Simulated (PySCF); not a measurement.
```xyz
9
charge 0, multiplicity 1
C     1.2898   -0.3363   -0.3955
C     0.3115    0.3728    0.1380
Br    0.6842    2.0214    1.0261
C    -1.1320   -0.0372    0.1364
F    -1.4130   -0.8047    1.2424
H     1.0855   -1.2674   -0.8965
H     2.3174   -0.0215   -0.3493
H    -1.8031    0.8267    0.1734
H    -1.3541   -0.6574   -0.7390
```

Geometry: a distorted geometry made from a computed GFN2-xTB structure, not a minimum.

What structure does this define?

Formula C₃H₄BrF. As SMILES it reads `C=C(Br)CF`. It has no ring. Among its groups: alkene, C–F bond, C–Br bond. Coordination: 2 C trigonal planar; 1 C tetrahedral.

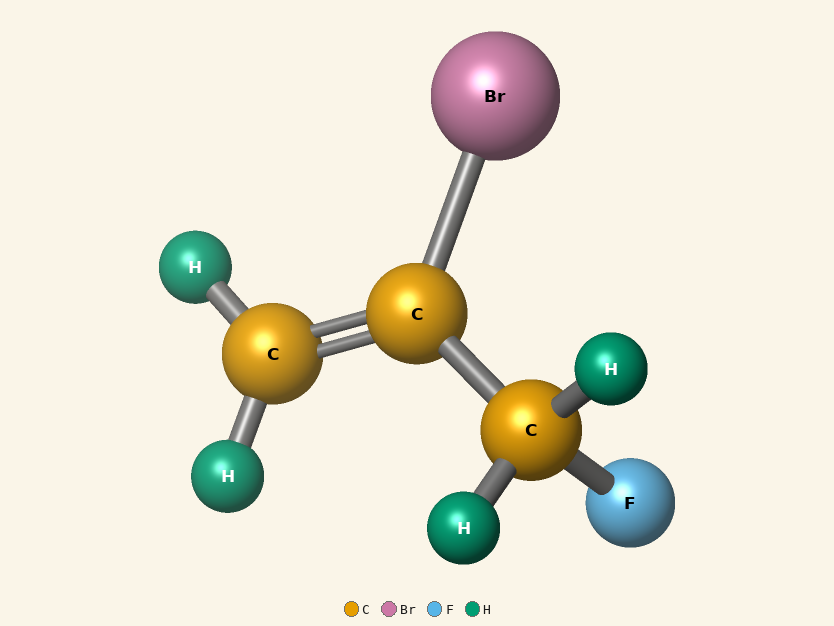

Run time: the calculation behind this (9 atoms in its input) took 59 s (wall time) on one thread (processor not recorded).
